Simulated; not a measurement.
System: CsFe₂BO₃, space group Pmmn, 14 atoms in the cell.

```
O B Cs Fe
1.0
     5.95211    0.00000    0.00000
     0.00000    5.50870    0.00000
     0.00000    0.00000    5.32263
O B Cs Fe
6 2 2 4
Direct
  0.25000 0.95560 0.65120
  0.25000 0.54440 0.65120
  0.75000 0.04440 0.34880
  0.75000 0.45560 0.34880
  0.25000 0.75000 0.02790
  0.75000 0.25000 0.97210
  0.25000 0.75000 0.78170
  0.75000 0.25000 0.21830
  0.75000 0.75000 0.86940
  0.25000 0.25000 0.13060
  0.48200 0.75000 0.35810
  0.01800 0.75000 0.35810
  0.98200 0.25000 0.64190
  0.51800 0.25000 0.64190
```

Computed with an electronic-structure code: DFT with r2SCAN, PAW plane waves, spin-polarised, 3×4×4 k mesh, 500 eV cutoff.

What Bader charges does it give?

The Bader charges are B +2.41 e, Fe +0.84 e, Cs +0.66 e and O −1.58 e. Summed over the cell, B gives up most (4.8 e) and O takes most (9.5 e). The largest moments sit on Fe, up to 3.0 μB, all parallel; the cell's net moment is 12.3 μB.

The structure was built from a prototype or by substitution, so it need not be a known phase. The cell is at 13 GPa in this functional.

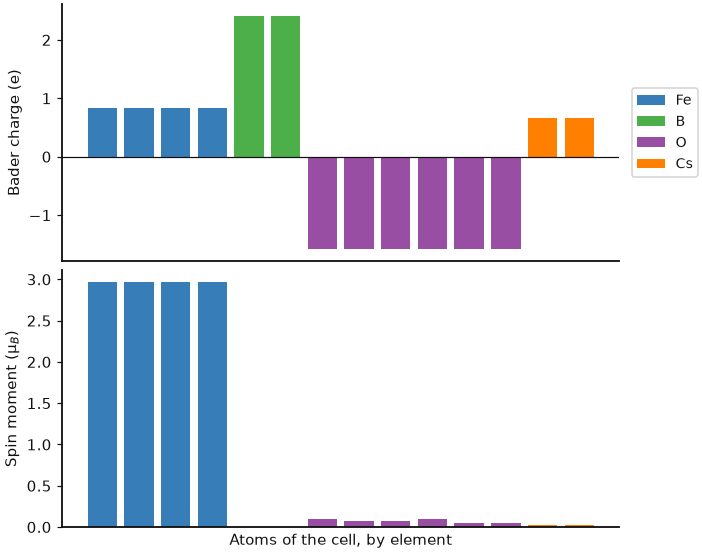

Bader charges of the atoms (positive: electrons lost), with their spin moments below.

Cost: the run behind this (14 atoms in its input) needed 7 min of wall time on 2 threads (processor not recorded). The program was a development build.
